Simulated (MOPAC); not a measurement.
**Ge2NH7 (SMILES [GeH3][NH][GeH3]) at PM3**

What is the vertical ionisation energy of Ge2NH7 at PM3? 

The results are computed with MOPAC 23.2.5.

3 further runs of the same task are left out: 3 set aside as unsound or not needed.

**1. Starting point**

Ge2NH7 has 10 atoms, charge 0, and is taken as a singlet. As SMILES, `[GeH3][NH][GeH3]`. The shape was relaxed beforehand at PM3.

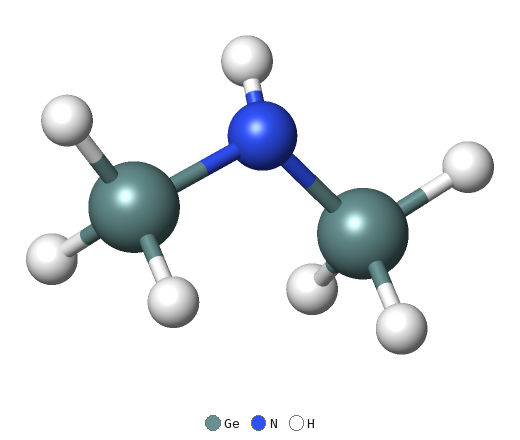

Viewed from a chosen angle; germanium teal, nitrogen blue, hydrogen white.

**2. Vibrational wavenumbers at PM3**

File mol.mop:

```
THERMO(200,600,200) FORCE SINGLET PM3 AUX(PRECISION=6) THREADS=1
Ge2H7N charge 0
[GeH3][NH][GeH3]
Ge -1.115340 1 0.809929 1 -0.757844 1
N 0.614069 1 0.119396 1 -0.623057 1
Ge 0.994692 1 -0.774995 1 0.971006 1
H -2.206587 1 -0.234616 1 -0.777864 1
H -1.241174 1 1.619251 1 -2.028309 1
H -1.379736 1 1.729447 1 0.413624 1
H 0.960280 1 -0.315873 1 -1.444615 1
H 0.193895 1 -2.037715 1 1.186860 1
H 0.724091 1 0.147028 1 2.139086 1
H 2.457013 1 -1.156576 1 1.002261 1
```

The run is started by

```console
$ mopac mol.mop
```

mol.out:

```text
MOPAC v23.2.5
PM3 CALCULATION RESULTS
[...]
           Empirical Formula: H7 N Ge2  =    10 atoms
      MOLECULAR POINT GROUP   :   Cs
[...]
 DIPOLE           X         Y         Z       TOTAL
 POINT-CHG.     0.034    -0.053    -0.160     0.172
 HYBRID        -0.058     0.092     0.874     0.881
 SUM           -0.024     0.038     0.714     0.715
          GRADIENT NORM =   0.01224
[...]
          ZERO POINT ENERGY      35.917 KCAL/MOL
[...]
 FREQUENCY            76.10         Ge 3 -- H  8         +16.9% (299.7%)      1.4%
[...]
 FREQUENCY            83.88         Ge 3 -- H  8         +12.7% (245.6%)      3.7%
[...]
 FREQUENCY          1899.71         Ge 1 -- H  6         +25.3% ( 51.1%)     99.7%
[...]
 FREQUENCY          1983.02         Ge 3 -- H  9         +18.3% ( 41.3%)     99.6%
[...]
 FREQUENCY          1985.48         Ge 1 -- H  5         +18.0% ( 40.9%)     99.6%
[...]
 FREQUENCY          3494.39         N  2 -- H  7         +99.0% (100.0%)    100.0%
[...]
   TEMP. (K)   PARTITION FUNCTION   H.O.F.    ENTHALPY  HEAT CAPACITY ENTROPY
                                   KCAL/MOL   CAL/MOLE    CAL/K/MOL  CAL/K/MOL
 298.00  VIB.     0.4776D+02                  2582.8221    18.1368    16.3503
         ROT.     0.1601D+06                   888.2803     2.9808    26.7940
         INT.     0.7645D+07                  3471.1024    21.1176    43.1443
         TRA.     0.2072D+28                  1480.4672     4.9680    41.2308
         TOT.                       34.726    4951.5695    26.0856    84.3752
 200.00  VIB.     0.1169D+02                  1121.3580    11.4673    10.4922
         ROT.     0.8800D+05                   596.1613     2.9808    25.6054
[...]
           FORCE CONSTANT IN CARTESIAN COORDINATES (Millidynes/A)
    ATOM   CHEMICAL       X               Y               Z
   NUMBER   SYMBOL  FORCE CONSTANT  FORCE CONSTANT  FORCE CONSTANT
      1      Ge        5.236995        3.170097        3.046894
      2       N        6.600745        6.710438        3.118504
      3      Ge        3.442956        4.964136        3.046894
      4       H        0.566211        0.480514        1.522546
      5       H        0.452165        1.933501        0.197295
      6       H        0.457164        0.733311        1.403517
      7       H        1.907863        3.473583        2.479179
      8       H        0.257229        0.789495        1.522547
      9       H        0.412562        0.777912        1.403517
     10       H        2.144599        0.241067        0.197294
[...]
 * JOB ENDED NORMALLY *
[...]
```

It took 0.12 s on 1 thread of Arm Neoverse N1, shared host.

**3. The doublet cation: a single-point energy at PM3**

File ge2h7n.mop:

```
DISP UHF 1SCF CHARGE=1 PM3 AUX(PRECISION=6) T=10M THREADS=1
Ge2H7N

Ge    -1.115340 1     0.809929 1    -0.757844 1
N      0.614069 1     0.119396 1    -0.623057 1
Ge     0.994692 1    -0.774995 1     0.971006 1
H     -2.206587 1    -0.234616 1    -0.777864 1
H     -1.241174 1     1.619251 1    -2.028309 1
H     -1.379736 1     1.729447 1     0.413624 1
H      0.960280 1    -0.315873 1    -1.444615 1
H      0.193895 1    -2.037715 1     1.186860 1
H      0.724091 1     0.147028 1     2.139086 1
H      2.457013 1    -1.156576 1     1.002261 1
```

The run is started by

```console
$ mopac ge2h7n.mop
```

ge2h7n.out:

```text
MOPAC v23.2.5
PM3 CALCULATION RESULTS
[...]
           Empirical Formula: H7 N Ge2  =    10 atoms
      MOLECULAR POINT GROUP   :   Cs
[...]
     SCF FIELD WAS ACHIEVED
[...]
                              SUM =        225.84588 KCAL/MOL = FINAL HEAT OF FORMATION
          TOTAL ENERGY            =       -435.84243 EV
          ELECTRONIC ENERGY       =      -1271.65891 EV
          CORE-CORE REPULSION     =        835.81647 EV
          COSMO AREA              =        131.76 SQUARE ANGSTROMS
          COSMO VOLUME            =        125.96 CUBIC ANGSTROMS
          IONIZATION POTENTIAL    =         16.242150 EV
          ALPHA SOMO LUMO (EV)    =        -16.368 -6.268
          BETA  SOMO LUMO (EV)    =        -16.242 -7.589
          NO. OF ALPHA ELECTRONS  =         10
          NO. OF BETA  ELECTRONS  =          9
          MOLECULAR WEIGHT        =        166.2420         POINT GROUP:  Cs
[...]
                             CARTESIAN COORDINATES
   1   Ge       -1.115340000     0.809929000    -0.757844000
   2    N        0.614069000     0.119396000    -0.623057000
   3   Ge        0.994692000    -0.774995000     0.971006000
   4    H       -2.206587000    -0.234616000    -0.777864000
   5    H       -1.241174000     1.619251000    -2.028309000
   6    H       -1.379736000     1.729447000     0.413624000
   7    H        0.960280000    -0.315873000    -1.444615000
   8    H        0.193895000    -2.037715000     1.186860000
   9    H        0.724091000     0.147028000     2.139086000
  10    H        2.457013000    -1.156576000     1.002261000
           Empirical Formula: H7 N Ge2  =    10 atoms
[...]
              NET ATOMIC CHARGES AND DIPOLE CONTRIBUTIONS
  ATOM NO.   TYPE          CHARGE      No. of ELECS.   s-Pop       p-Pop
    1         Ge           0.495430        3.5046     0.70420     2.80037
    2          N           0.054732        4.9453     1.44654     3.49873
    3         Ge           0.495423        3.5046     0.70420     2.80037
    4          H          -0.018644        1.0186     1.01864
    5          H          -0.029264        1.0293     1.02926
    6          H          -0.029479        1.0295     1.02948
    7          H           0.109189        0.8908     0.89081
    8          H          -0.018638        1.0186     1.01864
    9          H          -0.029518        1.0295     1.02952
   10          H          -0.029231        1.0292     1.02923
 DIPOLE           X         Y         Z       TOTAL
 POINT-CHG.     0.499    -0.293    -0.878     1.051
 HYBRID         0.547    -0.118    -0.775     0.956
 SUM            1.046    -0.411    -1.653     1.999
[...]
                    (S**2)  =    0.781283
[...]
 * JOB ENDED NORMALLY *
[...]
```

Run time: 0.04 s. Hardware: 1 thread of Arm Neoverse N1, shared host.

**4. Results**

At PM3:

| quantity | value |
| --- | --- |
| run 2, PM3: heat of formation | 34.7 kcal/mol |
| run 2, PM3: lowest harmonic wavenumber | 76 cm⁻¹ |
| run 2, PM3: highest harmonic wavenumber | 3494 cm⁻¹ |
| run 2, PM3: zero-point energy | 150.3 kJ/mol |
| doublet cation: total energy | -16.01691 Eh |
| doublet cation: HOMO energy (over α and β) | -16.24 eV |
| doublet cation: LUMO energy (over α and β) | -7.59 eV |
| doublet cation: heat of formation | 225.8 kcal/mol |
| doublet cation: ⟨S²⟩ | 0.781 |
| vertical ionisation energy (to the doublet cation) | 8.288 eV |

What this shows: Removing an electron at fixed nuclei costs 8.29 eV (191 kcal/mol). All 24 modes (run 2, PM3) are real, so the shape is a minimum at this level.
